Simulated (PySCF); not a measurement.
```xyz
15
charge 0, multiplicity 1
C    -2.5178   -0.6261    0.3055
C    -1.3222   -0.3049   -0.1748
C    -1.0895    0.8306   -1.1278
Ga    0.3207   -1.2913    0.4474
F     1.5083    0.2628    1.3097
Ga    2.8870    0.6570   -0.0144
Cl    2.0698   -1.1923   -1.0452
H    -3.4153   -0.0854    0.0339
H    -2.6430   -1.4523    0.9944
H    -1.9980    1.4029   -1.3074
H    -0.3211    1.4975   -0.7199
H    -0.7182    0.4439   -2.0806
H     0.5368   -2.4606    1.4564
H     2.4407    1.9447   -0.7358
H     4.2574    0.3814    0.6254
```

Describe the molecule in this file.

The molecule is C3H8ClFGa2. SMILES: `C=[C](C)[Ga@@H-]1[F+][GaH2-][Cl+]1`. Among its groups: alkene. This geometry has C1 symmetry. Coordination, clear cases only: 2 C trigonal planar; 1 C tetrahedral; 1 F bent; 1 Cl bent.

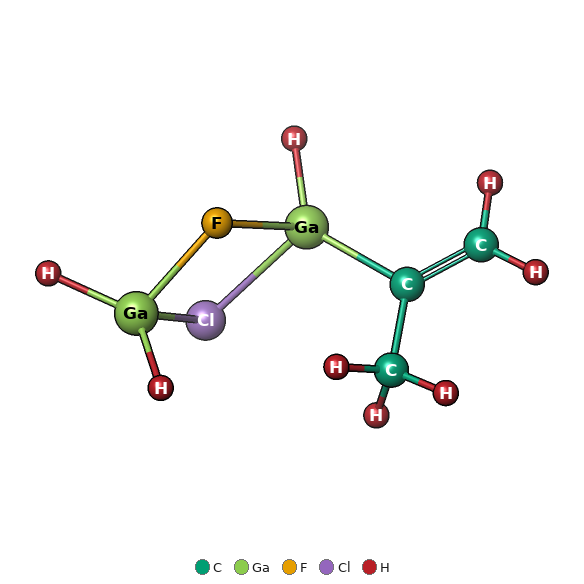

Simulated data, not a measurement (program: PySCF).

Run time: the TDDFT B3LYP/def2-SVPD run behind this (15 atoms in its input) took 2.6 min of wall time on one thread of Intel Xeon at 2.7 GHz, with a peak memory of 1 GiB. The host was shared with other jobs.
